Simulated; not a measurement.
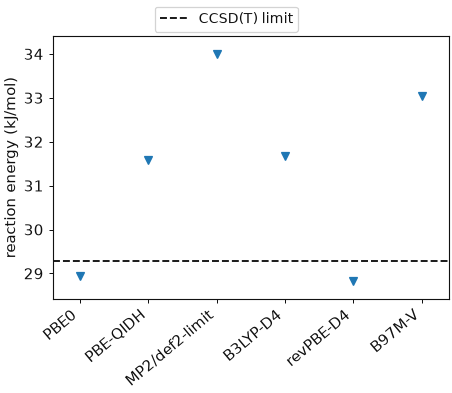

Electronic reaction energy of CH₄BClO (OCBCl) + SiH₄ ([SiH4]) → BSiH₄Cl ([SiH3]BCl) + CH₄O (CO) (SMILES in brackets) at several levels (functionals in def2-TZVPP unless a basis is named), isolated molecules at PBE0-D4 triple-zeta geometries, minima by their frequencies, no zero-point or thermal terms. The line is frozen-core CCSD(T) at the basis limit (MP2 extrapolated from triple and quadruple zeta, plus CCSD(T) less MP2 in a smaller set). PBE-QIDH holds a correlation term that converges slowly with the basis, so part of the distance to the limit is basis error. No dispersion term is added to PBE0 and PBE-QIDH.

Which level comes closest to the line (CCSD(T) limit), and which misses most?

Closest PBE0 (28.9 kJ/mol), against 29.3 kJ/mol; farthest MP2/def2-limit (34.0 kJ/mol).

Give the values.

| level | kJ/mol | less CCSD(T) limit |
| --- | --- | --- |
| PBE0 | 28.9 | −0.3 |
| PBE-QIDH | 31.6 | 2.3 |
| MP2/def2-limit | 34.0 | 4.7 |
| B3LYP-D4 | 31.7 | 2.4 |
| revPBE-D4 | 28.8 | −0.5 |
| B97M-V | 33.1 | 3.8 |
| CCSD(T) limit | 29.3 | 0.0 |

Caveats: one conformer of each flexible molecule.
